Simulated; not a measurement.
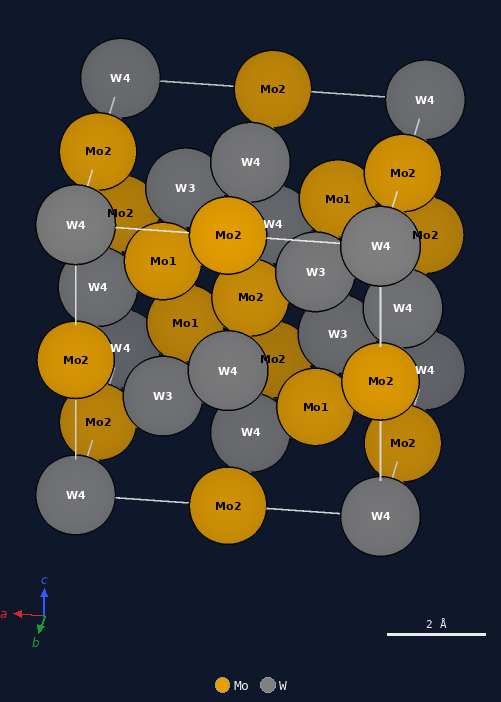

The input geometry (spheres-only view of the cell 4 times as large as that of the calculation, set on its symmetry axes, seen at an oblique angle; atoms are numbered from 1 in the order of the input). An atom can appear more than once, as a periodic image.

## Geometry relaxation, with input and output: MoW (part 1 of 2)

MoW (Fd-3m, 4 atoms in the cell), computed with DFT PBE, scalar-relativistic, plane waves, PAW, no spin polarisation.

The structure was made by a generator, so it may or may not be a known phase. Figures and captions count atoms from 1; the log counts them from 0 in places.

**Input file**
```yaml
crystal:
  lattice:
    - [0.0, 3.1723837039, 3.1723837039]
    - [3.1723837039, 0.0, 3.1723837039]
    - [3.1723837039, 3.1723837039, 0.0]
  atoms:
    - { symbol: Mo, position: [0.75, 0.75, 0.75] }
    - { symbol: Mo, position: [0.5, 0.5, 0.5] }
    - { symbol: W, position: [0.25, 0.25, 0.25] }
    - { symbol: W, position: [0.0, 0.0, 0.0] }
basis:
  ecutwfc: 420
kpoints:
  mp_grid: { grid: [12, 12, 12] }
hamiltonian:
  xc: pbe
scf:
  occupations: { method: fermi_dirac, width: 0.15 }
output:
  forces: true
  stress: true
  eigenvalues: true
  write_density: true
  write_potential: true
  elf: true
  volumetric_format: npy
relax:
  adjacent_minimum: "off"
  f_tol: 0.001
  max_steps: 60
  cell: { stress_tol: 0.01 }
```

Command:
```bash
dft run input.yaml --threads 1 --pin off --max-ram 2560MiB --backend cpu --events-out ev --progress --plain --runs-dir out
```

**Log**
```
band count auto-derived: 35 (N_el = 56.0; filled up to band 28; 34 by the electrons, moments and atoms)
Engine: dft, x86_64-unknown-linux-gnu
Pseudopotentials: kind: paw
Pseudopotential: Mo, paw, valence charge 14, recommended cutoff 420 eV (normal), Mo.paw
Pseudopotential: W, paw, valence charge 14, recommended cutoff 420 eV (normal), W.paw
Functional definition: PBE
  parameter kappa = 0.804
  parameter beta = 0.06672455060314922
  exchange = pbe_x(kappa = kappa, mu = beta*pi^2/3)
  correlation = pbe_c(beta = beta)
Crystal: 4 atoms, lattice volume = 63.854 Å³
Basis set: ecut = 420 eV, 1243 PW (Γ), exchange–correlation on 60×60×60 points (8 copies of the dense FFT grid, shifted against one another)
Bands: 35, of which v1, the nominal top of the filled ones, is band 28 counted from 1 (27 counted from 0)
Symmetry: 48 space group operations
Space group: Fd-3m (ITA 227), of the structure as read, at distance tolerance 4.0e-5 Å
k-points: 72 of 1728
Non-local potential: Mo, projectors of the file, l = 0: 3, l = 1: 2, l = 2: 2, l = 3: 1
Non-local potential: W, projectors of the file, l = 0: 3, l = 1: 2, l = 2: 2, l = 3: 1
PAW form: soft (Blöchl's): semilocal exchange-correlation on the pseudo side does not see the compensation charge
PAW one-centre angular grid: Mo, 590 points (default); XC on 64 Gauss nodes
PAW one-centre angular grid: W, 590 points (default); XC on 64 Gauss nodes
Initial density: superposition of atomic densities (neutral atoms: chi_scale 0, normalization atom), corrected by the library's trained network
Initial wavefunctions: pseudopotential atomic-orbital guess
Functional: x = pbe(κ = 0.804, μ = 0.2195149727645171), c = pbe(β = 0.06672455060314922)
SCF iter   1: F=—  HF=-30681.782194 eV  |F-HF|=—  |Δ(HF+E_count)|=         —  Δρ=2.15e-3  dr2=2.50e-3  ethr=1.77e-3  ⟨swp⟩=5.0  Hψ=9628  notcnv=0
preconditioner: auto → Kerker (q_TF=auto, 2.669 Å⁻¹)  [metal: Δε(μ)=0.005 eV  Ē_g=4.852 eV  σ=0.150 eV  W_gap=0.01  n_scr=14 (ndim 8)  ℏωp=22.8 eV  f_vac=0.000  D(μ)=2.23/eV (n_scr^D=14)]
SCF iter   2: F=—  HF=-30681.782312 eV  |F-HF|=—  |Δ(HF+E_count)|=   1.18e-4  Δρ=1.24e-3  dr2=7.91e-4  ethr=4.46e-6  ⟨swp⟩=2.0  Hψ=4123  notcnv=0
SCF iter   3: F=—  HF=-30681.782395 eV  |F-HF|=—  |Δ(HF+E_count)|=   8.23e-5  Δρ=1.16e-4  dr2=3.92e-6  ethr=1.41e-6  ⟨swp⟩=2.0  Hψ=3006  notcnv=0
SCF iter   4: F=—  HF=-30681.782396 eV  |F-HF|=—  |Δ(HF+E_count)|=   1.26e-6  Δρ=2.21e-5  dr2=1.61e-7  ethr=6.99e-9  ⟨swp⟩=2.1  Hψ=4356  notcnv=0
iter 5 did not close the SCF: its close was put off for the readings that it lacked (scf_convergence_deferred on its scf_iter line)
SCF iter   5: F=-30681.782396 eV  HF=-30681.782396 eV  |F-HF|=9.28e-10  |Δ(HF+E_count)|=   2.08e-8  Δρ=5.51e-6  dr2=7.75e-9  ethr=2.88e-10  ⟨swp⟩=2.1  Hψ=4014  notcnv=0
SCF iter   6: F=-30681.782396 eV  HF=-30681.782396 eV  |F-HF|=3.27e-11  |Δ(HF+E_count)|=   1.97e-9  Δρ=7.75e-7  dr2=1.44e-10  ethr=1.38e-11  ⟨swp⟩=5.1  Hψ=13796  notcnv=0
SCF 1 converged in 6 iterations: F = -30681.782396 eV  dr2 = 1.44e-10
  greatest PAW one-centre occupation: 1.000 electrons in one spin orbital (limit 2), on the W atom at site 3 (counted from 0), in its partial waves of l = 0
relax step   1: F+E_penalty+E_count = -30681.78239585 eV  Δ(F+E_penalty+E_count) = +0.000e0 eV  max|allowed force component| = 1.373e-18 eV/Å  Δτ_max = 0.0000 Å  P = +0.158 GPa  Ω = 63.854 Å³  (6 SCF iters, dr2 threshold 1.00e-7 eV, accepted)
Crystal: 4 atoms, lattice volume = 63.990 Å³
Initial density: handed on by an earlier stage of this run
Initial wavefunctions: those handed on with the density
iter 1 solved again at ethr=9.63e-8 eV; its pass at ethr=3.10e-3 eV (dr2=5.39e-5 eV) is discarded
SCF iter   1: F=—  HF=-30681.782232 eV  |F-HF|=—  |Δ(HF+E_count)|=         —  Δρ=1.81e-4  dr2=4.77e-5  ethr=9.63e-8  ⟨swp⟩=2.0  Hψ=11465  notcnv=0
preconditioner: auto → Kerker (q_TF=auto, 2.668 Å⁻¹)  [metal: Δε(μ)=0.007 eV  Ē_g=4.840 eV  σ=0.150 eV  W_gap=0.01  n_scr=14 (ndim 8)  ℏωp=22.7 eV  f_vac=0.000  D(μ)=2.24/eV (n_scr^D=14)]
SCF iter   2: F=—  HF=-30681.782228 eV  |F-HF|=—  |Δ(HF+E_count)|=   3.40e-6  Δρ=9.48e-5  dr2=1.14e-5  ethr=8.52e-8  ⟨swp⟩=1.0  Hψ=2525  notcnv=0
SCF iter   3: F=—  HF=-30681.782227 eV  |F-HF|=—  |Δ(HF+E_count)|=   1.15e-6  Δρ=1.34e-5  dr2=1.75e-7  ethr=2.03e-8  ⟨swp⟩=1.9  Hψ=2764  notcnv=0
iter 4 did not close the SCF: its close was put off for the readings that it lacked (scf_convergence_deferred on its scf_iter line)
SCF iter   4: F=-30681.782227 eV  HF=-30681.782227 eV  |F-HF|=5.89e-10  |Δ(HF+E_count)|=   3.14e-8  Δρ=2.06e-6  dr2=2.17e-9  ethr=3.13e-10  ⟨swp⟩=2.0  Hψ=3178  notcnv=0
iter 5 did not close the SCF: its close was put off for the readings that it lacked (scf_convergence_deferred on its scf_iter line)
SCF iter   5: F=-30681.782227 eV  HF=-30681.782227 eV  |F-HF|=2.18e-11  |Δ(HF+E_count)|=  2.69e-10  Δρ=3.87e-7  dr2=5.59e-11  ethr=3.88e-12  ⟨swp⟩=2.2  Hψ=3299  notcnv=0
SCF iter   6: F=-30681.782227 eV  HF=-30681.782227 eV  |F-HF|=2.18e-11  |Δ(HF+E_count)|=  2.18e-11  Δρ=4.61e-8  dr2=7.99e-13  ethr=1.00e-12  ⟨swp⟩=4.9  Hψ=10818  notcnv=0
SCF 2 converged in 6 iterations: F = -30681.782227 eV  dr2 = 7.99e-13
relax step   2: F+E_penalty+E_count = -30681.78222718 eV  Δ(F+E_penalty+E_count) = +1.687e-4 eV  max|allowed force component| = 7.879e-18 eV/Å  Δτ_max = 0.0000 Å  P = -0.436 GPa  Ω = 63.990 Å³  energy of the carried Pulay correction = -5.063e-5 eV  (6 SCF iters, rejected (line search))
Crystal: 4 atoms, lattice volume = 63.890 Å³
iter 1 solved again at ethr=5.16e-8 eV; its pass at ethr=3.10e-3 eV (dr2=2.89e-5 eV) is discarded
SCF iter   1: F=—  HF=-30681.782404 eV  |F-HF|=—  |Δ(HF+E_count)|=         —  Δρ=1.33e-4  dr2=2.55e-5  ethr=5.16e-8  ⟨swp⟩=2.0  Hψ=11524  notcnv=0
preconditioner: auto → Kerker (q_TF=auto, 2.669 Å⁻¹)  [metal: Δε(μ)=0.005 eV  Ē_g=4.848 eV  σ=0.150 eV  W_gap=0.01  n_scr=14 (ndim 8)  ℏωp=22.8 eV  f_vac=0.000  D(μ)=2.23/eV (n_scr^D=14)]
SCF iter   2: F=—  HF=-30681.782404 eV  |F-HF|=—  |Δ(HF+E_count)|=   2.90e-7  Δρ=6.96e-5  dr2=6.11e-6  ethr=4.56e-8  ⟨swp⟩=1.0  Hψ=2524  notcnv=0
SCF iter   3: F=—  HF=-30681.782400 eV  |F-HF|=—  |Δ(HF+E_count)|=   3.52e-6  Δρ=9.75e-6  dr2=9.17e-8  ethr=1.09e-8  ⟨swp⟩=1.9  Hψ=2769  notcnv=0
SCF iter   4: F=—  HF=-30681.782400 eV  |F-HF|=—  |Δ(HF+E_count)|=   6.08e-8  Δρ=1.52e-6  dr2=1.20e-9  ethr=1.64e-10  ⟨swp⟩=2.0  Hψ=3185  notcnv=0
SCF iter   5: F=—  HF=-30681.782400 eV  |F-HF|=—  |Δ(HF+E_count)|=  1.35e-10  Δρ=2.80e-7  dr2=3.02e-11  ethr=2.14e-12  ⟨swp⟩=2.1  Hψ=3196  notcnv=0
SCF iter   6: F=-30681.782400 eV  HF=-30681.782400 eV  |F-HF|=3.64e-12  |Δ(HF+E_count)|=  1.82e-11  Δρ=3.32e-8  dr2=4.27e-13  ethr=1.00e-12  ⟨swp⟩=5.6  Hψ=10101  notcnv=0
SCF 3 converged in 6 iterations: F = -30681.782400 eV  dr2 = 4.27e-13
relax step   3: F+E_penalty+E_count = -30681.78240014 eV  Δ(F+E_penalty+E_count) = -4.284e-6 eV  max|allowed force component| = 6.650e-18 eV/Å  Δτ_max = 0.0000 Å  P = -0.000 GPa  Ω = 63.890 Å³  energy of the carried Pulay correction = -1.347e-5 eV  (6 SCF iters, accepted)
Initial wavefunctions: pseudopotential atomic-orbital guess (no wavefunctions were taken with the density)
iter 1 solved again at ethr=5.32e-9 eV; its pass at ethr=3.10e-3 eV (dr2=2.98e-6 eV) is discarded
SCF iter   1: F=—  HF=-30681.782410 eV  |F-HF|=—  |Δ(HF+E_count)|=         —  Δρ=1.24e-6  dr2=1.52e-10  ethr=5.32e-9  ⟨swp⟩=4.2  Hψ=17311  notcnv=0
SCF iter   2: F=—  HF=-30681.782411 eV  |F-HF|=—  |Δ(HF+E_count)|=   1.21e-6  Δρ=6.87e-7  dr2=4.20e-11  ethr=1.00e-12  ⟨swp⟩=3.0  Hψ=5503  notcnv=0
SCF iter   3: F=—  HF=-30681.782411 eV  |F-HF|=—  |Δ(HF+E_count)|=  1.82e-11  Δρ=9.01e-8  dr2=1.63e-12  ethr=1.00e-12  ⟨swp⟩=1.0  Hψ=2520  notcnv=0
iter 4 did not close the SCF: its close was put off for the readings that it lacked (scf_convergence_deferred on its scf_iter line)
SCF iter   4: F=-30681.782411 eV  HF=-30681.782411 eV  |F-HF|=7.28e-12  |Δ(HF+E_count)|=  1.09e-11  Δρ=2.29e-8  dr2=3.14e-13  ethr=1.00e-12  ⟨swp⟩=1.0  Hψ=2520  notcnv=0
iter 5 did not close the SCF: its close was put off for the readings that it lacked (scf_convergence_deferred on its scf_iter line)
SCF iter   5: F=-30681.782411 eV  HF=-30681.782411 eV  |F-HF|=1.46e-11  |Δ(HF+E_count)|=  3.64e-12  Δρ=5.16e-9  dr2=1.56e-14  ethr=1.00e-12  ⟨swp⟩=1.0  Hψ=2520  notcnv=0
iter 6 did not close the SCF: its close was put off for the readings that it lacked (scf_convergence_deferred on its scf_iter line)
SCF iter   6: F=-30681.782411 eV  HF=-30681.782411 eV  |F-HF|=7.28e-12  |Δ(HF+E_count)|=    0.00e0  Δρ=6.76e-10  dr2=1.79e-16  ethr=1.00e-12  ⟨swp⟩=1.0  Hψ=2520  notcnv=0
iter 7 did not close the SCF: its close was put off for the readings that it lacked (scf_convergence_deferred on its scf_iter line)
SCF iter   7: F=-30681.782411 eV  HF=-30681.782411 eV  |F-HF|=7.28e-12  |Δ(HF+E_count)|=    0.00e0  Δρ=2.04e-10  dr2=1.50e-17  ethr=1.00e-12  ⟨swp⟩=1.0  Hψ=2520  notcnv=0
SCF iter   8: F=-30681.782411 eV  HF=-30681.782411 eV  |F-HF|=1.46e-11  |Δ(HF+E_count)|=  2.18e-11  Δρ=5.01e-11  dr2=2.42e-18  ethr=1.00e-12  ⟨swp⟩=1.6  Hψ=5520  notcnv=0
SCF 4 converged in 8 iterations: F = -30681.782411 eV  dr2 = 2.42e-18
relax step   4: F+E_penalty+E_count = -30681.78241123 eV  Δ(F+E_penalty+E_count) = -1.109e-5 eV  max|allowed force component| = 7.951e-18 eV/Å  Δτ_max = 0.0000 Å  P = -0.000 GPa  Ω = 63.890 Å³  stress off target by 4.63e-4 GPa  SCF on the basis re-selected at this cell (its energy is not comparable with the rows above)  (8 SCF iters)
```

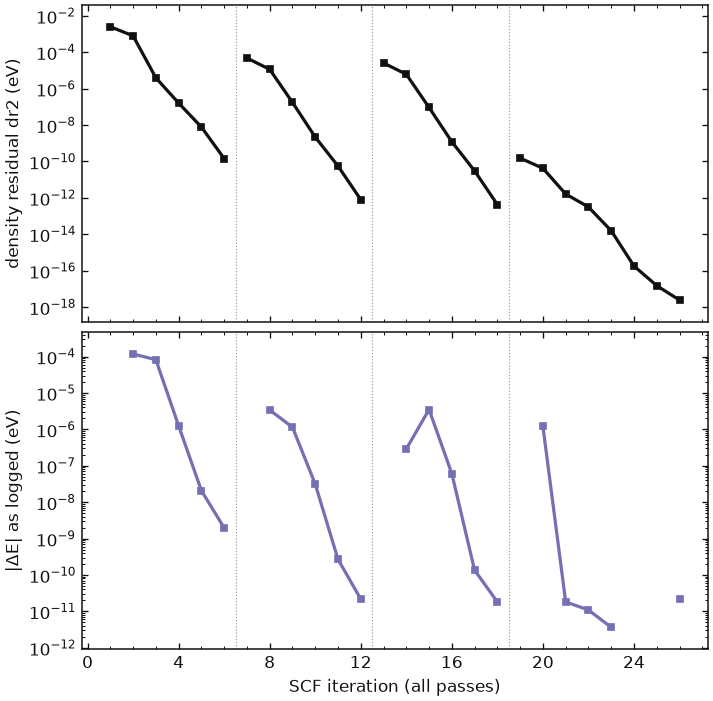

Convergence of the self-consistent field: density residual dr2 and size of the energy change against the SCF iteration. The dotted lines part the SCF passes of the relaxation: geometry steps, rejected trials and re-solves on a re-selected basis. The passes take 6, 6, 6 and 8 iterations.

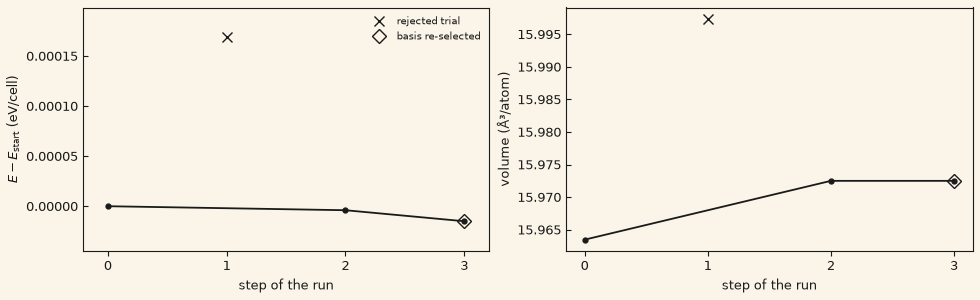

Progress of the relaxation, step by step (the first geometry is step 0 here and step 1 in the log). No atom moves by more than 0.005 Å. The cell stays as it was. The space group stays Fd-3m (No. 227). Over 2 geometry steps the energy falls by next to nothing (0.0 meV per cell of the calculation). All forces vanish by symmetry, so only the cell relaxes. Pressure: 0.16 GPa at the start and 0.00 GPa at the end. The line search rejected the trial step at point 1 (counted from 0) and went back. A last SCF at the same geometry on a re-selected plane-wave basis shifts the energy by next to nothing (0.0 meV per cell of the calculation).

Cost: the PBE cell relaxation behind this (4 atoms in its input) took 88 s on one thread of Intel Xeon at 2.5 GHz (Skylake/Cascade Lake), with a peak memory of 0.46 GiB. The host was shared, so the time is rough. The program was a development build.
